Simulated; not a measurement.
**AlClF₂···NH₃: density, localisation and related maps**

| atom | x (Å) | y (Å) | z (Å) |
| --- | --- | --- | --- |
| Al | -1.0034 | -0.9009 | -1.0324 |
| Cl | 0.1440 | 0.5903 | -2.1568 |
| F | -0.4400 | -2.4644 | -0.9477 |
| F | -2.5606 | -0.5461 | -0.5650 |
| H | 1.0683 | 1.1066 | 0.2577 |
| N | 0.7774 | 0.6381 | 1.1237 |
| H | 0.4040 | 1.3504 | 1.7611 |
| H | 1.6103 | 0.2261 | 1.5593 |

Not at a stationary point (largest force 1.6 eV/Å).

Method: RKS PBE/def2-SVP.

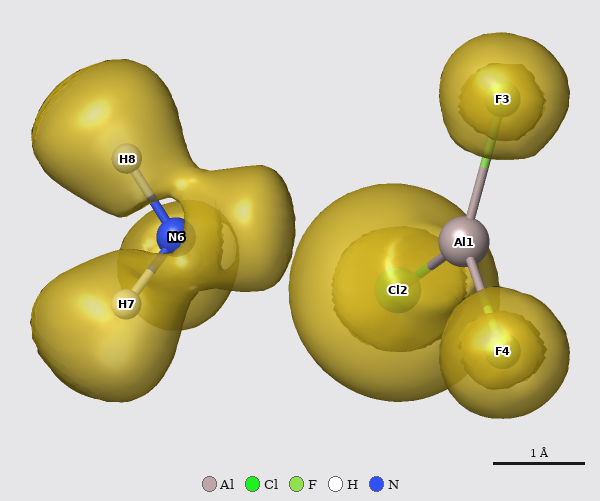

Figure 1. Isosurface of the electron localisation function at 0.8 (yellow), seen from one side. Only the valence region is drawn (cores and ρ < 0.01 e/Å³ removed).

Where are the electrons localised?

The surface consists of one region on Cl in which the atom's valence shell and bonds are merged, two regions wrapped around F (the valence shell of each) and one joined region spread over several atoms (H, N), in which their bonds and any lone pairs are merged. Profiles from the grid: Al1···N6 (3.19 Å): the ELF is about 0.15 at the midpoint. Al–F (1.66 Å): the ELF peaks at about 0.85 in the valence shell of F, 0.6 Å from its nucleus, and is about 0.25 at the midpoint.

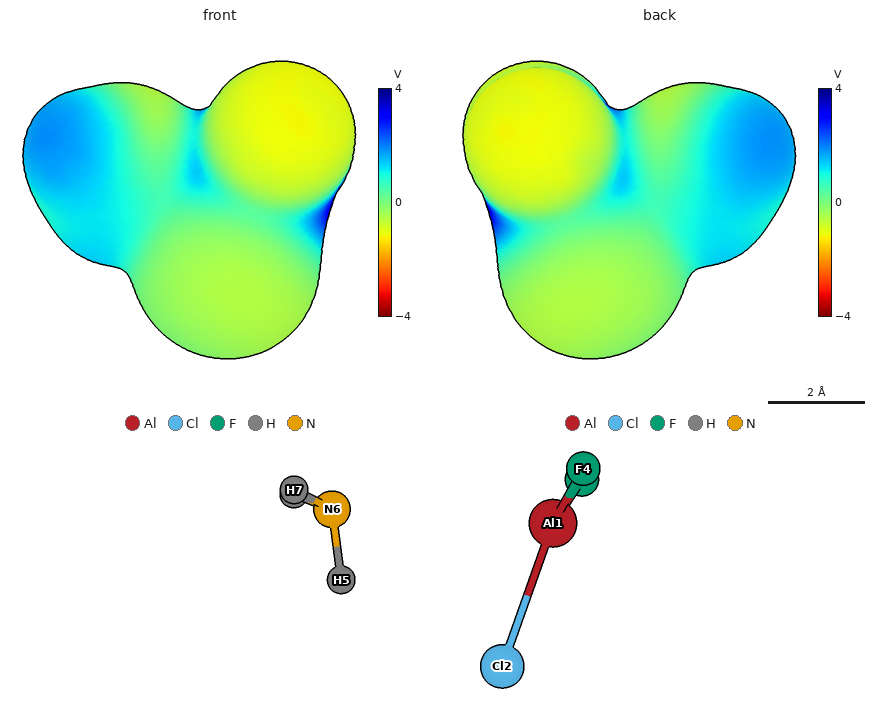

Figure 2. The molecular electrostatic potential painted on the density surface at 0.002 e/bohr³, seen from the front and from behind; the colour scale runs from red (negative) to blue (positive). The bare structure is drawn below in the same view.

Describe the electrostatic potential map.

The most negative region (about −1.2 V) lies over F3 and F4, the most positive (about +3.5 V) over Al1.

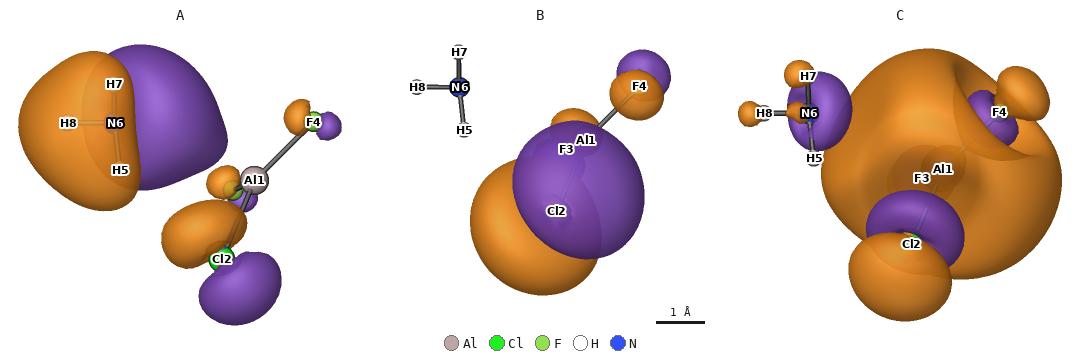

Figure 3. Three frontier orbitals at ±0.06 Å⁻³ᐟ² (orange and purple are the two phases), in no order.

Which picture is the HOMO−1, the HOMO and the LUMO?

B is the HOMO−1 (−7.62 eV). By Hirshfeld shares it lies mainly on Cl2 (about 90 %); largely a lone pair of Cl2. A is the HOMO (−6.82 eV). By Hirshfeld shares it lies mainly on N6 (about 75 %); largely a lone pair of N6. C is the LUMO (−1.84 eV). By Hirshfeld shares it lies mainly on Al1 (about 55 %), Cl2 (about 15 %), F3 (about 10 %) and F4 (about 10 %).

What is the HOMO–LUMO gap?

4.98 eV between the orbital energies.

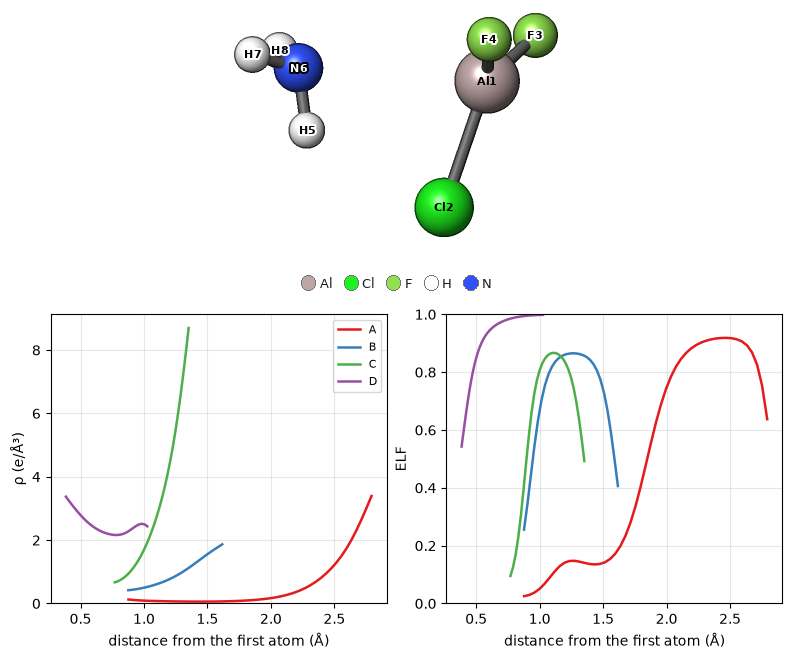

Figure 4. Electron density and electron localisation function along straight lines between neighbouring atoms. The curves leave out the atomic cores. The structure is drawn too.

Which curve belongs to which contact (Al–Cl, Al–F, Al–N and N–H)? The first atom named is at distance zero.

Curve A: Al1···N6 (3.19 Å): the density falls to about 0.06 e/Å³ on the way; the ELF is about 0.15 at the midpoint. Curve B: Al–Cl (2.19 Å): ρ is about 0.6 e/Å³ halfway; the ELF peaks at about 0.85 in the valence shell of Cl, 0.9 Å from its nucleus, and is about 0.80 at the midpoint. Curve C: Al–F (1.66 Å): ρ is about 0.79 e/Å³ halfway; the ELF peaks at about 0.85 in the valence shell of F, 0.6 Å from its nucleus, and is about 0.25 at the midpoint. Curve D: N–H (1.03 Å): ρ is about 2.7 e/Å³ halfway; the ELF climbs to about 1 towards the hydrogen, as it does in any bond to H (an ordinary covalent bond to hydrogen).

Timing: the PBE/def2-SVP relaxation behind this (8 atoms in its input) took 16 s (wall time) on 2 threads of Arm Neoverse V2, with a peak memory of 0.15 GiB. Launch command: `dft run input.yaml --threads 2 --pin off --max-ram 3072MiB --backend cpu --events-out ev --progress --plain --runs-dir out`. The host was shared, so the time is rough. The program was a development build.
